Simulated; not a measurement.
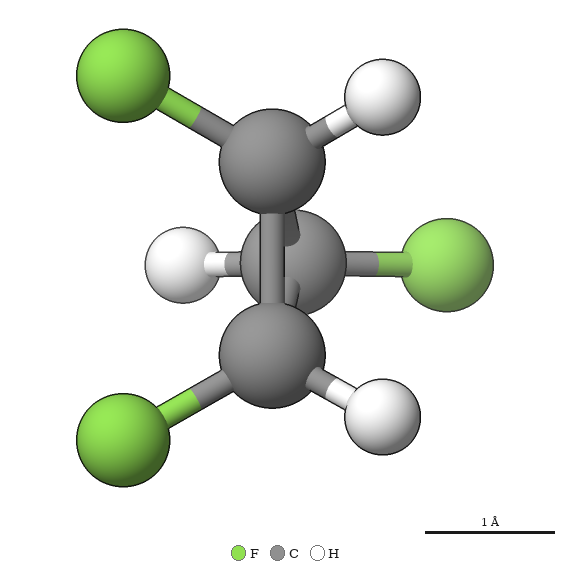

Starting geometry of the run.

Input file:

```yaml
crystal:
  periodic: [false, false, false]
  atoms:
    - {symbol: F, position_ang: [1.938561, -0.277213, 0.082513]}
    - {symbol: C, position_ang: [0.760494, 0.185692, -0.391150]}
    - {symbol: C, position_ang: [-0.472999, -0.669821, -0.278466]}
    - {symbol: F, position_ang: [-0.387651, -1.890607, 0.295016]}
    - {symbol: C, position_ang: [-0.297697, 0.517516, 0.599766]}
    - {symbol: F, position_ang: [-1.074985, 1.615050, 0.423892]}
    - {symbol: H, position_ang: [0.860744, 0.790746, -1.286440]}
    - {symbol: H, position_ang: [-1.180705, -0.625139, -1.099956]}
    - {symbol: H, position_ang: [-0.057164, 0.307377, 1.637625]}
basis:
  gaussian: {orbitals: def2-SVP}
hamiltonian: {xc: {name: r2SCAN}, dispersion: d3bj}
md: {timestep: 0.5 fs, n_steps: 30, ensemble: nvt_nose_hoover, temperature: 1500, initial_velocities: maxwell_boltzmann, seed: 733}
```

Command:

```sh
dft run in.yaml --threads 4 --pin off --events-out ev --progress --plain --max-ram 10444MiB
```

What the program printed (its end):

```
mean field -11293.99363289 eV, -415.0466106649 hartree, gradient 9.2e-6 eV, S^2 0.000000; 1 other end points of the search recorded, 0 dependent functions left out
the calculation of the forces begins
reference -11293.99363929 eV, -415.0466109002 hartree; 24, 24 occupied and 75, 75 virtual orbitals, 1092 factors
md step    30: t =    15.00 fs  T =   924.4 K  F+E_penalty+E_count = -11294.03076462 eV  E_kin = 0.836417 eV  conserved = -11293.20063385 eV  (49 SCF iters)
Total energy: -11294.03077102 eV, -415.0479754659 hartree
Atom 0 at     1.842625    -0.370687     0.068147 Å, force    -0.226457    -0.054647    -0.278509 eV/Å
Atom 1 at     0.656595     0.202162    -0.345674 Å, force     5.308420     2.124408    -1.128792 eV/Å
Atom 2 at    -0.483871    -0.639735    -0.313873 Å, force    -1.682332    -1.827478     0.986371 eV/Å
Atom 3 at    -0.229421    -1.853054     0.288163 Å, force    -0.247005     0.247631    -0.427057 eV/Å
Atom 4 at    -0.302556     0.493739     0.685397 Å, force    -3.096446     1.520872     0.553787 eV/Å
Atom 5 at    -1.042438     1.648092     0.366625 Å, force     0.370488    -0.698522     0.300449 eV/Å
Atom 6 at     0.915197     1.022993    -1.127706 Å, force    -1.019023    -1.290703     1.059378 eV/Å
Atom 7 at    -1.268761    -0.679917    -1.065201 Å, force    -0.215548     0.119743    -0.196153 eV/Å
Atom 8 at    -0.385618     0.289685     1.783082 Å, force     0.807903    -0.141305    -0.869474 eV/Å
Dipole moment:    -0.158711     0.111882    -0.159341 e Å
```

The run converged.

Timing: a run of the calculation behind this (9 atoms in its input) took 49 s of wall time on 4 threads of Arm Neoverse V1. The host was shared, and the program was a development build.
